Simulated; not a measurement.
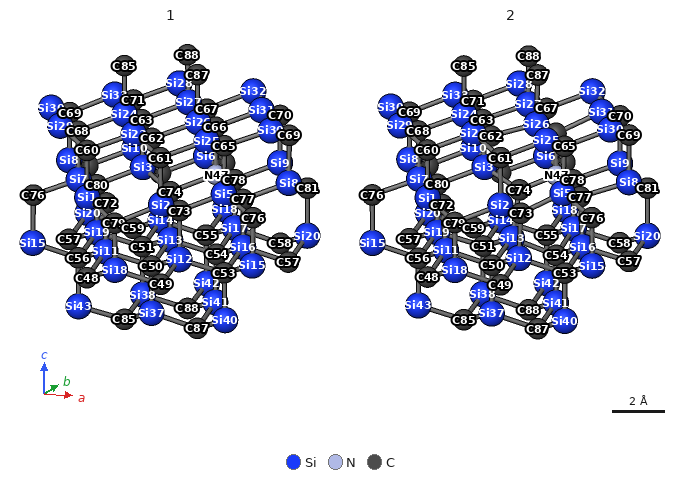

Two geometries of a defect cell of composition Si₄₆NC₄₈ (cell charge −1), drawn at one scale. One is the start of a relaxation, the other its converged end. Style: ball-and-stick. Shown: the atoms within 5.8 Å of the atom that moves most (axes of the cell of the calculation (origin shifted)), from a free direction.

Theory: DFT, PBEsol, PAW, plane waves. Set-up: plane-wave cutoff 420 eV; k-point mesh 1 × 1 × 1; mesh shifted by (0.25, 0.25, 0.25); collinear spin; atoms relaxed in a fixed cell; force threshold 0.03 eV/Å; at most 80 steps.

Which geometry has the lower energy?

Structure 2 is the relaxed one. Over 6 geometry steps the energy falls by 3.340 eV per cell of the calculation. Largest force component: 1.9 eV/Å at the start, 0.017 eV/Å at the end. The largest move is that of a C atom, 0.40 Å along [1 1 0]. Largest moves by element: C 0.40 Å, Si 0.12 Å, N 0.05 Å. The lattice vectors keep their values. Among the contacts that change: C–N 1.889 → 1.534 Å, C–N 1.876 → 1.642 Å, C–N 1.886 → 1.672 Å, C–Si 1.923 → 1.815 Å. Bond angles that change, for instance: C–Si–C 109.1° → 120.9°, C–Si–C 109.1° → 119.4°, C–Si–C 111.7° → 103.6°. The program noted that the starting moments weren't kept.

Limits of the set-up: the cell is charged, on a uniform background, and energies carry no finite-size correction.

Run time: the PBEsol relaxation behind this (95 atoms in its input) took 13 s of wall time on one NVIDIA GB300 GPU, with 8 threads of Arm Neoverse V2. Command: `dft run in.yaml --threads 8 --pin off --max-ram 118750MiB --runs-dir r --events-out ev --progress --plain --backend cuda --devices 0,`. The host was shared, and the program was a development build.
